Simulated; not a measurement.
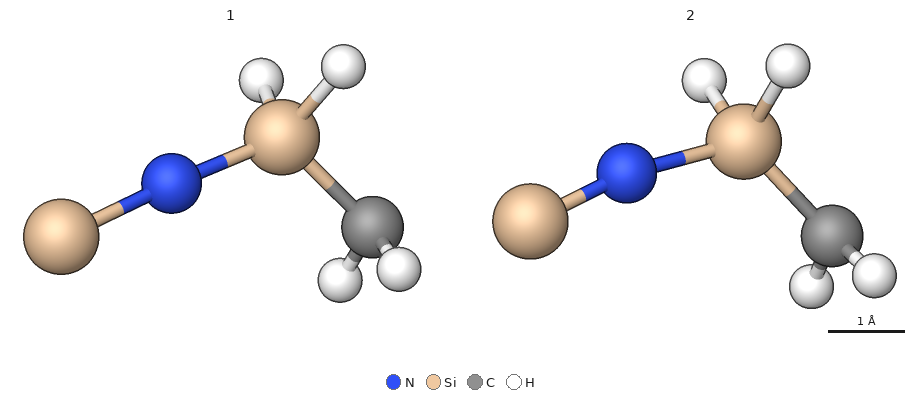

Two geometries of CH4NSi2 (charge −1), drawn at one scale. One is the start of a relaxation, the other its converged end. The picture is a ball-and-stick view, seen at a tilt.

The calculation used an electronic-structure code, RKS PBE-D4/def2-SVPD. Settings: force threshold 0.03 eV/Å; at most 250 steps.

Which of the two is the end point?

Structure 2 is the relaxed one. The atom that moves furthest after the best rigid fit is a Si atom (0.25 Å). Largest moves by element: Si 0.25 Å, H 0.25 Å, N 0.15 Å, C 0.12 Å. Near-neighbour distances that change, for instance: N–Si 1.820 → 1.601 Å, C–H 1.060 → 1.108 Å, N–Si 1.781 → 1.814 Å, H–Si 1.506 → 1.526 Å. Among the angles between lasting bonds that change: N–Si–H 114.0° → 100.6°, C–Si–H 102.4° → 112.8°, C–Si–H 102.5° → 112.8°. Over 5 geometry steps the energy falls by 1.169 eV. Largest force component: 4.6 eV/Å at the start, 0.024 eV/Å at the end. The run took 16 s on 2 threads of Arm Neoverse V2 (shared host).
